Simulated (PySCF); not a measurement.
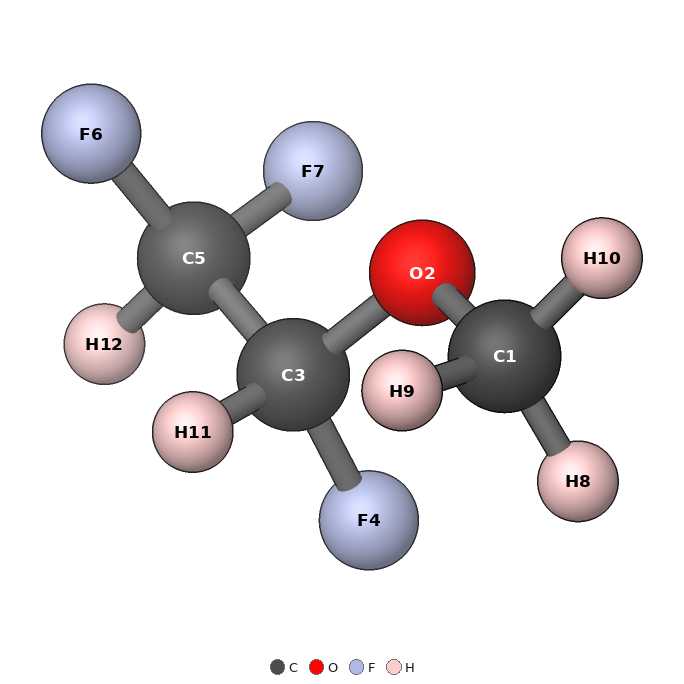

The geometry was computed by an optimisation with PBE0-D3(BJ)/def2-SVP. No frequency run is at hand to confirm it as a minimum. Electric field gradients from the ground-state density, B3LYP/6-31G* (PySCF 2.14.0), non-relativistic apart from any core potentials.

Give the largest field-gradient component, the quadrupole coupling constant and the asymmetry for 17O at O2 (Q = −25.6 mb), 2H at H8 (Q = 2.86 mb), 2H at H9 (Q = 2.86 mb), 2H at H10 (Q = 2.86 mb), 2H at H11 (Q = 2.86 mb).

| atom | V_zz (a.u.) | e²qQ/h (MHz) | η |
| --- | --- | --- | --- |
| O2 | 1.784 | −10.73 | 0.86 |
| H8 | 0.267 | 0.179 | 0.07 |
| H9 | 0.263 | 0.177 | 0.09 |
| H10 | 0.277 | 0.186 | 0.07 |
| H11 | 0.242 | 0.163 | 0.03 |

The B3LYP/6-31G* indirect spin-spin coupling run behind this (12 atoms in its input) took 11 s of wall time on one thread of Arm Neoverse V2, with a peak memory of 0.62 GiB. The host was shared with other jobs, which can slow a run.
